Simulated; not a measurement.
# Li3GaC: one candidate of a structure search

Aim: relax a trial structure of Li3GaC and see where it ends.

Method: DFT PBE, scalar-relativistic, plane waves, PAW.

## (1) Starting point

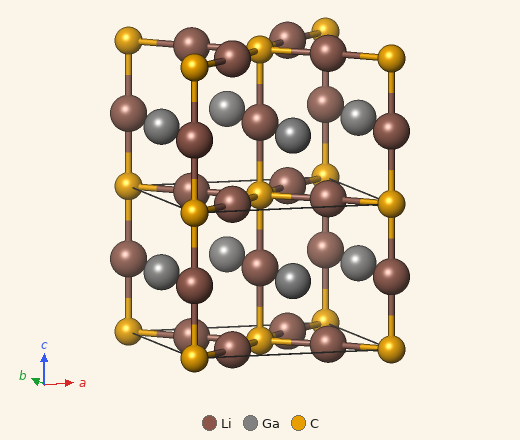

Start, viewed slightly off an axis; lithium brown, gallium grey, carbon amber. 1×1×2 cells are drawn. Atoms on the faces are drawn again on the opposite ones.

As a file:

```xyz
10
Lattice="6.1784 0.0000 0.0000 0.0000 6.1784 0.0000 0.0000 0.0000 4.3688" Properties=species:S:1:pos:R:3 pbc="T T T"
Li    4.7557    1.6665    0.0000
Li    4.5120    4.7557    0.0000
Li    3.0892    3.0892    2.1844
Li    1.4227    4.5120    0.0000
Li    1.6665    1.4227    0.0000
Li    0.0000    0.0000    2.1844
Ga    0.0000    3.0892    2.1844
Ga    3.0892    0.0000    2.1844
C     3.0892    3.0892    0.0000
C     0.0000    0.0000    0.0000
```

Recipe of the guess: antiperovskite family, tilts a0a0c+ (P4/mbm, No. 127). The dimensions are guesses.

## (2) The guess as it stands, on a coarse mesh

The input, input.yaml:

```yaml
crystal:
  lattice:
    - [6.17843812, 0.0, 0.0]
    - [0.0, 6.17843812, 0.0]
    - [0.0, 0.0, 4.36881549]
  atoms:
    - { symbol: Li, position: [0.76972377, 0.26972377, 0.0] }
    - { symbol: Li, position: [0.73027623, 0.76972377, 0.0] }
    - { symbol: Li, position: [0.5, 0.5, 0.5] }
    - { symbol: Li, position: [0.23027623, 0.73027623, 0.0] }
    - { symbol: Li, position: [0.26972377, 0.23027623, 0.0] }
    - { symbol: Li, position: [0.0, 0.0, 0.5] }
    - { symbol: Ga, position: [0.0, 0.5, 0.5] }
    - { symbol: Ga, position: [0.5, 0.0, 0.5] }
    - { symbol: C, position: [0.5, 0.5, 0.0] }
    - { symbol: C, position: [0.0, 0.0, 0.0] }
basis:
  ecutwfc: 420
kpoints:
  mp_grid: { grid: [4, 4, 4] }
hamiltonian:
  xc: pbe
scf:
  occupations: { method: gaussian, width: 0.1 }
  lower_state_search: "off"
output:
  forces: true
  stress: true
  eigenvalues: true
```

The run is started by

```console
> dft run input.yaml --threads 1 --pin off --max-ram 2560MiB --backend cpu --events-out ev --progress --plain --runs-dir out
```

Output, cut to the lines that bear on the results:

```text
[...]
SCF converged after 7 iterations
Free energy (F): -9291.700928 eV
[...]
E sigma→0 (E₀):  -9291.691602 eV
Entropy (-TS):   -0.018652 eV (-1.865 meV/atom)
Fermi energy:    2.869347 eV
[...]
--- Forces (eV/Å), atoms counted from 1 ---
  atom   1  Li    -0.14022274    -0.14022274    -0.00000000
  atom   2  Li     0.14022274    -0.14022274    -0.00000000
  atom   3  Li     0.00000000    -0.00000000    -0.00000000
  atom   4  Li     0.14022274     0.14022274     0.00000000
  atom   5  Li    -0.14022274     0.14022274     0.00000000
  atom   6  Li    -0.00000000    -0.00000000     0.00000000
  atom   7  Ga     0.00000000    -0.00000000     0.00000000
  atom   8  Ga    -0.00000000    -0.00000000    -0.00000000
[...]
--- Stress (GPa, compression-positive) ---
       -5.580956       0.000000      -0.000000
        0.000000      -5.580956      -0.000000
       -0.000000      -0.000000      -4.663212
  P = ⅓ Tr σ = -5.2750 GPa (-52.750 kbar)
--- Band table (eV; the first three rows and the last of 18) ---
[...]
```

It took 15 s on 1 thread of Intel Xeon at 2.50GHz (Skylake/Cascade Lake), shared host; peak memory 0.45 GiB.

Read-out: pressure -5.3 GPa, largest force 0.20 eV/Å, gap on this mesh none (metal). A cheap, loose relaxation comes first.

## (3) Spin check on a coarse mesh

Changes to input.yaml since step 2:

```diff
@@ -14,4 +14,4 @@
     - { symbol: Ga, position: [0.5, 0.0, 0.5] }
-    - { symbol: C, position: [0.5, 0.5, 0.0] }
-    - { symbol: C, position: [0.0, 0.0, 0.0] }
+    - { symbol: C, position: [0.5, 0.5, 0.0], spin: 1.0 }
+    - { symbol: C, position: [0.0, 0.0, 0.0], spin: 1.0 }
 basis:
@@ -29 +29,4 @@
   eigenvalues: true
+  populations: true
+magnetization:
+  spin_polarized: true
```

The run is started by

```console
> dft run input.yaml --threads 1 --pin off --max-ram 2560MiB --backend cpu --events-out ev --progress --plain --runs-dir out
```

Output, cut to the lines that bear on the results:

```text
[...]
SCF converged after 23 iterations
Magnetization: 0.0106 μB (26.0053 up, 25.9947 down)
Absolute magnetization: 0.0183 μB (∫|ρ↑−ρ↓|, with the PAW one-centre terms)
Spin contamination: 0.0000 ħ² per cell (⟨S²⟩ above its minimum at these occupations)
[...]
Free energy (F): -9291.700928 eV
[...]
E sigma→0 (E₀):  -9291.691608 eV
Entropy (-TS):   -0.018641 eV (-1.864 meV/atom)
Fermi energy:    2.869385 eV
[...]
--- Löwdin populations: 10 sites ---
  site symbol       q [e]    m [muB]
     0     Li      2.3504    -0.0000
     1     Li      2.3504    -0.0000
     2     Li      2.3476    -0.0000
     3     Li      2.3504    -0.0000
     4     Li      2.3504    -0.0000
     5     Li      2.3476    -0.0000
     6     Ga     13.4743    -0.0020
     7     Ga     13.4743    -0.0020
     8      C      5.2751     0.0074
     9      C      5.2751     0.0074
  spilling = 0.007777 (of n_electrons = 52.000000)
```

It took 94 s on 1 thread of Intel Xeon at 2.50GHz (Skylake/Cascade Lake), shared host; peak memory 0.54 GiB.

Site by site:

| atom | Löwdin electrons |
| --- | --- |
| Li1 | 2.35 |
| Li2 | 2.35 |
| Li3 | 2.35 |
| Li4 | 2.35 |
| Li5 | 2.35 |
| Li6 | 2.35 |
| Ga7 | 13.47 |
| Ga8 | 13.47 |
| C9 | 5.28 |
| C10 | 5.28 |

The Löwdin counts miss 0.40 of the 52 electrons, which the atomic orbitals do not span, so they are no charges.

The same cell is solved with trial moments on C. The largest site moment that stays is 0.00 μB and the cell's total 0.01 μB. The workflow keeps spin only above 0.25 μB on a site, so the next run goes without spin.

(Part 1 of 3 ends here.)
